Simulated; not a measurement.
# Cooling As2Se3 (160 atoms) from the melt by DFT dynamics, part 2 of 4

What local order forms when As2Se3 (160 atoms) is quenched by DFT dynamics?

Kohn-Sham DFT, PBE+D3(BJ), PAW (set soft_2, large core), plane waves.

The cell: 64 As and 96 Se. Only the Γ point is sampled, in a cell whose shortest periodic width is 16 Å.

So far. Step 3 (Melting at 1600 K): Over the second half of 720 fs the temperature averages 1623 K with swings of 81 K r.m.s. From first frame to last Se has the largest mean square displacement, 2.7 Å² at the end; the farthest move is 3.66 Å. By the end of the lags followed (0.36 ps), the least mobile element has a mean square displacement of 1.2 Å², too little over such short lags to show that the memory of the start is lost. The run spans 0.72 ps, too short for its means to be equilibrium values.

## 4. Liquid at 1200 K

The hot cell is sampled with a Nosé–Hoover thermostat, which disturbs diffusion little, and with stress on.

Input file input.yaml:

```yaml
crystal:
  lattice:
    - [16.4652, 0.0, 0.0]
    - [0.0, 16.4652, 0.0]
    - [0.0, 0.0, 16.4652]
  atoms:
    - { symbol: As, position: [0.10081, 0.18, 0.09777] }
    - { symbol: As, position: [0.32602, 0.09338, 0.07894] }
    - { symbol: As, position: [0.07164, 0.59144, 0.47408] }
    - { symbol: As, position: [0.20558, 0.09576, 0.19051] }
    - { symbol: As, position: [0.23526, 0.72431, 0.52706] }
    - { symbol: As, position: [0.19798, 0.19195, 0.614] }
    - { symbol: As, position: [0.58085, 0.46528, 0.79641] }
    - { symbol: As, position: [0.78779, 0.61695, 0.83604] }
    - { symbol: As, position: [0.02142, 0.6217, 0.81563] }
    - { symbol: As, position: [0.02646, 0.25447, 0.61155] }
    - { symbol: As, position: [0.9626, 0.64187, 0.37193] }
    - { symbol: As, position: [0.93758, 0.5846, 0.13658] }
    - { symbol: As, position: [0.26632, 0.73412, 0.21287] }
    - { symbol: As, position: [0.89052, 0.64406, 0.92821] }
    - { symbol: As, position: [0.38158, 0.05098, 0.21968] }
    - { symbol: As, position: [0.87602, 0.1104, 0.8107] }
    - { symbol: As, position: [0.04101, 0.25252, 0.42916] }
    - { symbol: As, position: [0.96825, 0.30101, 0.30794] }
    - { symbol: As, position: [0.1173, 0.71414, 0.13361] }
    - { symbol: As, position: [0.26672, 0.33197, 0.48812] }
    - { symbol: As, position: [0.78397, 0.00673, 0.65904] }
    - { symbol: As, position: [0.80326, 0.5027, 0.34262] }
    - { symbol: As, position: [0.35351, 0.9351, 0.47465] }
    - { symbol: As, position: [0.34563, 0.07117, 0.54029] }
    - { symbol: As, position: [0.36208, 0.53991, 0.82866] }
    - { symbol: As, position: [0.50399, 0.95321, 0.84899] }
    - { symbol: As, position: [0.47078, 0.52295, 0.57568] }
    - { symbol: As, position: [0.46378, 0.8732, 0.28309] }
    - { symbol: As, position: [0.4389, 0.70974, 0.74828] }
    - { symbol: As, position: [0.53208, 0.64482, 0.6454] }
    - { symbol: As, position: [0.97598, 0.05954, 0.45664] }
    - { symbol: As, position: [0.11272, 0.26402, 0.21192] }
    [... 122 atom lines left out ...]
    - { symbol: Se, position: [0.57185, 0.94314, 0.48542] }
    - { symbol: Se, position: [0.93132, 0.70755, 0.69401] }
    - { symbol: Se, position: [0.33617, 0.63262, 0.54528] }
    - { symbol: Se, position: [0.11131, 0.02552, 0.82061] }
    - { symbol: Se, position: [0.01691, 0.14193, 0.91412] }
    - { symbol: Se, position: [0.92389, 0.75187, 0.50204] }
kpoints:
  mp_grid: { grid: [1, 1, 1] }
hamiltonian:
  xc: pbe
  pseudopotentials: { kind: paw, core: large }
  dispersion: d3bj
scf:
  occupations: { method: fermi_dirac, width: 0.103 }
output:
  forces: true
  stress: true
md:
  timestep: 3
  n_steps: 210
  ensemble: nvt_nose_hoover
  temperature: 1200
  initial_velocities: maxwell_boltzmann
  seed: 5033
```

Command:

```sh
$ dft run input.yaml --threads 32 --pin off --max-ram 92160MiB --backend cuda --events-out ev --progress --plain --runs-dir out --max-vram 78GiB
```

Numbers of over 12 decimals in the logs are rounded to 6 here.

The program printed:

```text
[...]
Warning: output.stress: scf.convergence.dr2_threshold = 1e-7 eV (the SCF's general default) is looser than the 1.08e-8 eV advised for a printed stress (1e-10 eV for each atom of the cell: 160, of which 108 are counted). What an SCF threshold leaves in a stress goes as its square root, and in the free energy as the threshold itself, and one threshold admits the most on a small cell: [...]
[...]
Crystal: 160 atoms, lattice volume = 4463.762 Å³
Basis set: ecut = 420 eV, 87391 PW (Γ), exchange–correlation on 240×240×240 points (8 copies of the dense FFT grid, shifted against one another)
Bands: 929, of which v1, the nominal top of the filled ones, is band 768 counted from 1 (767 counted from 0)
Symmetry: 1 space group operations
k-points: 1
[...]
SCF iter   1: F=—  HF=-558363.568628 eV  |F-HF|=—  |Δ(HF+E_count)|=         —  Δρ=3.92e-2  dr2=1.07e3  ethr=3.10e-3  ⟨swp⟩=8.0  Hψ=4162  notcnv=0
[...]
SCF iter   2: F=—  HF=-558311.987846 eV  |F-HF|=—  |Δ(HF+E_count)|=    5.16e1  Δρ=2.17e-2  dr2=8.57e1  ethr=3.10e-3  ⟨swp⟩=5.0  Hψ=2011  notcnv=0  defer=16
[...]
SCF iter  12: F=-558300.932973 eV  HF=-558300.932973 eV  |F-HF|=1.25e-8  |Δ(HF+E_count)|=   5.70e-9  Δρ=3.99e-7  dr2=1.79e-8  ethr=6.51e-12  ⟨swp⟩=4.0  Hψ=2823  notcnv=0
SCF 1 converged in 12 iterations: F = -558300.932973 eV  dr2 = 1.79e-8
[...]
md step     0: t =     0.00 fs  T =  1200.0 K  F+E_penalty+E_count = -558300.93297299 eV  E_kin = 24.662808 eV  conserved = -558276.27016520 eV  P_inst = -0.2895 GPa  (12 SCF iters)
[... from here on, the SCF cycles and remarks between the steps are left out ...]
md step    15: t =    45.00 fs  T =  1360.5 K  F+E_penalty+E_count = -558304.54162780 eV  E_kin = 27.962390 eV  conserved = -558276.27828386 eV  P_inst = -0.3775 GPa  (4 SCF iters)
md step    36: t =   108.00 fs  T =  1190.5 K  F+E_penalty+E_count = -558303.30971750 eV  E_kin = 24.466738 eV  conserved = -558276.27576870 eV  P_inst = -0.0025 GPa  (4 SCF iters)
md step    57: t =   171.00 fs  T =  1148.7 K  F+E_penalty+E_count = -558304.09711695 eV  E_kin = 23.608858 eV  conserved = -558276.27402405 eV  P_inst = -0.4308 GPa  (4 SCF iters)
md step    78: t =   234.00 fs  T =  1302.6 K  F+E_penalty+E_count = -558307.71641538 eV  E_kin = 26.770624 eV  conserved = -558276.27873458 eV  P_inst = -0.0826 GPa  (4 SCF iters)
md step    99: t =   297.00 fs  T =  1137.1 K  F+E_penalty+E_count = -558305.36912024 eV  E_kin = 23.370173 eV  conserved = -558276.27672816 eV  P_inst = 0.4653 GPa  (4 SCF iters)
md step   120: t =   360.00 fs  T =  1193.7 K  F+E_penalty+E_count = -558306.54295856 eV  E_kin = 24.533148 eV  conserved = -558276.27976476 eV  P_inst = -0.3991 GPa  (8 SCF iters)
md step   141: t =   423.00 fs  T =  1217.2 K  F+E_penalty+E_count = -558306.48333105 eV  E_kin = 25.016251 eV  conserved = -558276.27710158 eV  P_inst = 0.3110 GPa  (4 SCF iters)
md step   162: t =   486.00 fs  T =  1394.2 K  F+E_penalty+E_count = -558310.23685777 eV  E_kin = 28.654242 eV  conserved = -558276.28120639 eV  P_inst = 0.1825 GPa  (4 SCF iters)
md step   174: t =   522.00 fs  T =  1260.8 K  F+E_penalty+E_count = -558309.07939218 eV  E_kin = 25.911853 eV  conserved = -558276.28228491 eV  P_inst = 0.4799 GPa  (4 SCF iters)
md step   177: t =   531.00 fs  T =  1193.3 K  F+E_penalty+E_count = -558308.19747195 eV  E_kin = 24.524587 eV  conserved = -558276.27932182 eV  P_inst = 0.6426 GPa  (3 SCF iters)
md step   180: t =   540.00 fs  T =  1133.2 K  F+E_penalty+E_count = -558307.43520067 eV  E_kin = 23.289415 eV  conserved = -558276.27601428 eV  P_inst = 0.7560 GPa  (9 SCF iters)
md step   183: t =   549.00 fs  T =  1101.7 K  F+E_penalty+E_count = -558307.20736411 eV  E_kin = 22.643214 eV  conserved = -558276.27805361 eV  P_inst = 0.7612 GPa  (4 SCF iters)
md step   186: t =   558.00 fs  T =  1089.7 K  F+E_penalty+E_count = -558307.30825678 eV  E_kin = 22.395996 eV  conserved = -558276.28033100 eV  P_inst = 0.6621 GPa  (3 SCF iters)
md step   189: t =   567.00 fs  T =  1082.5 K  F+E_penalty+E_count = -558307.43204449 eV  E_kin = 22.248226 eV  conserved = -558276.28012884 eV  P_inst = 0.4951 GPa  (4 SCF iters)
md step   192: t =   576.00 fs  T =  1077.8 K  F+E_penalty+E_count = -558307.53447627 eV  E_kin = 22.151521 eV  conserved = -558276.27984255 eV  P_inst = 0.2989 GPa  (4 SCF iters)
md step   195: t =   585.00 fs  T =  1074.8 K  F+E_penalty+E_count = -558307.60528976 eV  E_kin = 22.088635 eV  conserved = -558276.27995700 eV  P_inst = 0.1172 GPa  (4 SCF iters)
md step   198: t =   594.00 fs  T =  1070.1 K  F+E_penalty+E_count = -558307.58623891 eV  E_kin = 21.992730 eV  conserved = -558276.28047668 eV  P_inst = -0.0082 GPa  (3 SCF iters)
md step   201: t =   603.00 fs  T =  1059.1 K  F+E_penalty+E_count = -558307.38830972 eV  E_kin = 21.767087 eV  conserved = -558276.28083944 eV  P_inst = -0.0532 GPa  (4 SCF iters)
md step   204: t =   612.00 fs  T =  1041.1 K  F+E_penalty+E_count = -558307.00116255 eV  E_kin = 21.397426 eV  conserved = -558276.27871034 eV  P_inst = -0.0264 GPa  (3 SCF iters)
md step   207: t =   621.00 fs  T =  1030.0 K  F+E_penalty+E_count = -558306.71669258 eV  E_kin = 21.169668 eV  conserved = -558276.27606071 eV  P_inst = 0.0286 GPa  (3 SCF iters)
md step   209: t =   627.00 fs  T =  1035.3 K  F+E_penalty+E_count = -558306.76816153 eV  E_kin = 21.277343 eV  conserved = -558276.27583038 eV  P_inst = 0.0585 GPa  (3 SCF iters)
md step   210: t =   630.00 fs  T =  1042.4 K  F+E_penalty+E_count = -558306.88120690 eV  E_kin = 21.423527 eV  conserved = -558276.27621376 eV  P_inst = 0.0694 GPa  (8 SCF iters)
SCF converged after 8 iterations
Free energy (F): -558306.881207 eV
[...]
Internal energy: -558304.204968 eV  (E = F + TS)
E sigma→0 (E₀):  -558305.543087 eV
Entropy (-TS):   -2.676239 eV (-16.726 meV/atom)
Fermi energy:    5.564751 eV
[...]
--- Forces (eV/Å), atoms counted from 1 ---
[... 160 lines of forces left out ...]
  max |Σ_I F_I| component: 4.12e-5 eV/Å
--- Stress (GPa, compression-positive) ---
       -0.678920       0.036298       0.308074
        0.036298      -0.620227       0.108802
        0.308074       0.108802      -0.040357
  P = ⅓ Tr σ = -0.4465 GPa (-4.465 kbar)
--- MD trajectory: 210 steps, t = 0.0 → 630.0 fs ---
[...]
conserved energy: peak-to-peak 1.217e-2 eV (7.605e-5 eV/atom) over 630.0 fs
```

Elapsed: 6 min, on 1 × NVIDIA GB200 with 32 threads of Arm Neoverse V2, shared host; peak memory 1.8 GiB; 17 min of CPU time.

That memory is the host's.

The program notes that the SCF threshold is loose for the stress.

The trajectory, sampled:

```csv
time (fs),T (K),potential (meV/atom),conserved (meV/atom)
0.0,1200,0.0,0.00
45.0,1361,-22.6,-0.05
90.0,1239,-16.4,-0.03
126.0,1153,-14.2,-0.03
162.0,1150,-19.2,-0.03
207.0,1221,-30.7,-0.04
252.0,1318,-45.9,-0.07
297.0,1137,-27.7,-0.04
333.0,1109,-25.2,-0.03
378.0,1174,-31.7,-0.03
423.0,1217,-34.7,-0.04
468.0,1360,-51.9,-0.05
504.0,1352,-56.7,-0.06
540.0,1133,-40.6,-0.04
585.0,1075,-41.7,-0.06
630.0,1042,-37.2,-0.04
```

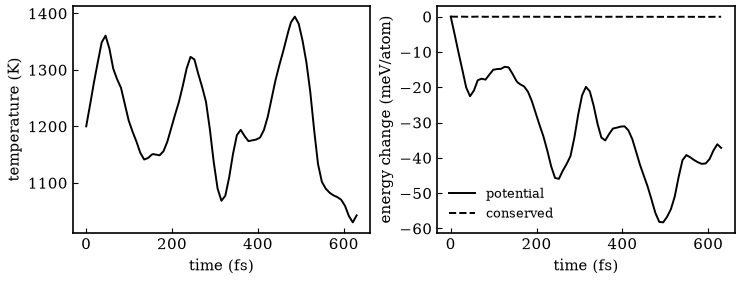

Temperature and energies against time.

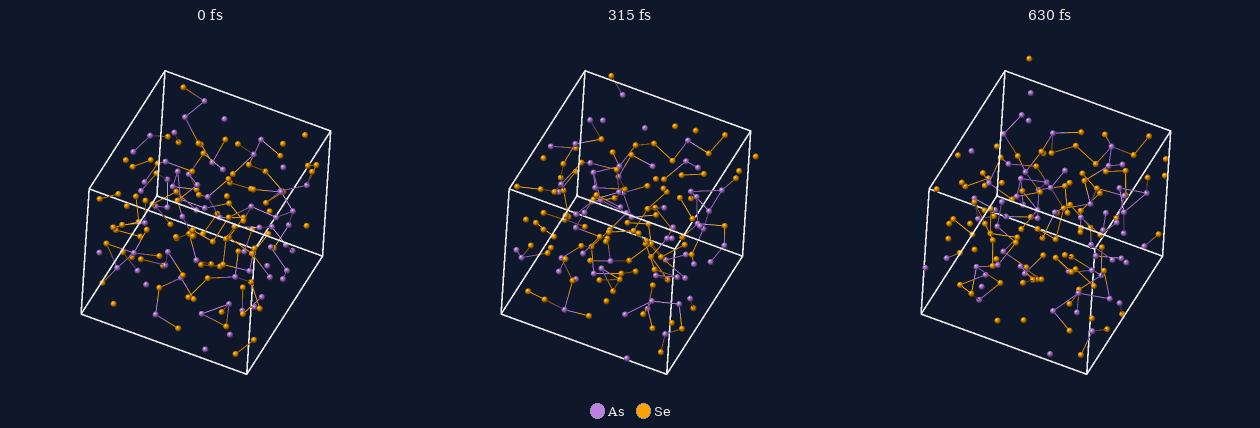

3 frames of the run. Bonds to atoms that aren't drawn are left out.

Mean square displacement from the first frame to the last: As 3.0 Å², Se 2.9 Å².

The mean square displacement by time lag:

```csv
time lag (fs),As (Å²),Se (Å²)
3,3.8e-4,3.3e-4
42,0.0685,0.0611
66,0.152,0.140
105,0.311,0.304
144,0.483,0.490
171,0.610,0.627
210,0.806,0.832
249,1.01,1.04
276,1.15,1.18
315,1.35,1.38
```

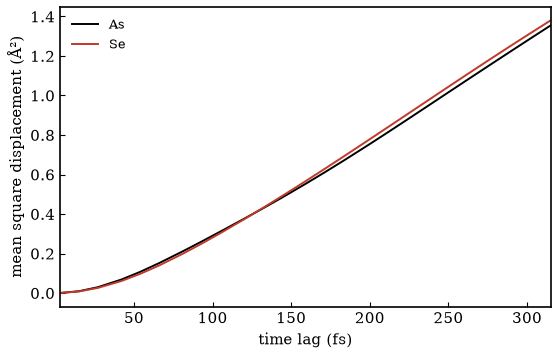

Mean square displacement, plotted against time lag.

Over the second half of 630 fs the temperature averages 1188 K with swings of 109 K r.m.s. The conserved energy stays within 0.076 meV/atom, peak to peak. From first frame to last As has the largest mean square displacement, 3.0 Å² at the end; the farthest move is 3.52 Å. By the end of the lags followed (0.32 ps), the least mobile element has a mean square displacement of 1.4 Å², too little over such short lags to show that the memory of the start is lost. The run spans 0.63 ps, too short for its means to be equilibrium values.

## 5. Structure statistics late in the run

The g(r) is a mean over the second half.

Density 4.60 g/cm³, 27.90 Å³ an atom.

Mean of 15 frames. Pair distribution functions g(r), in bins of 0.2 Å:

```csv
r (Å),total,Se-Se,Se-As,As-As
2.10,0.05,0.04,0.07,0.01
2.30,1.07,0.91,1.36,0.52
2.50,1.83,0.94,2.38,2.24
2.70,1.08,0.55,1.31,1.60
2.90,0.93,0.68,1.08,1.05
3.10,0.90,0.81,1.02,0.73
3.30,0.99,1.04,1.06,0.70
3.50,1.07,1.09,1.10,0.88
3.70,1.13,1.25,1.07,1.08
3.90,1.10,1.29,0.99,1.02
4.10,1.10,1.18,1.05,1.07
4.30,1.02,1.18,0.86,1.16
4.50,0.92,1.03,0.79,1.06
4.70,0.92,0.96,0.90,0.90
4.90,0.90,0.91,0.84,1.06
5.10,0.99,1.01,0.95,1.06
5.30,1.02,1.04,1.00,1.08
5.50,1.02,1.05,1.02,1.00
5.70,1.08,1.06,1.11,0.95
5.90,1.00,1.00,1.01,0.97
6.10,0.97,0.95,1.02,0.93
6.30,0.94,0.87,1.02,0.85
6.50,0.99,0.94,1.01,1.02
6.70,0.99,0.90,1.06,0.99
6.90,1.05,1.02,1.04,1.15
7.10,1.03,1.03,1.01,1.08
7.30,0.99,0.99,1.01,0.96
7.50,0.98,0.96,1.01,0.96
```

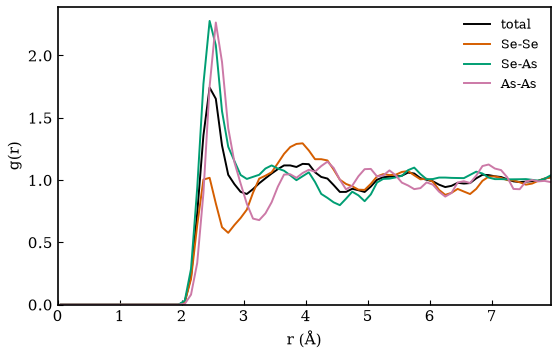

Pair distribution functions, lightly smoothed.

(Continued in part 3 of 4.)

[Logs are printed without paths, hosts, clocks, repeated set-up lines and the standing remarks that a program may print on its own settings, such as how far it seeks lower states.]

[Hosts, paths, dates, database ids (printed as entryN), source tags and the programs' standing remarks are cut or masked in the printed files.]
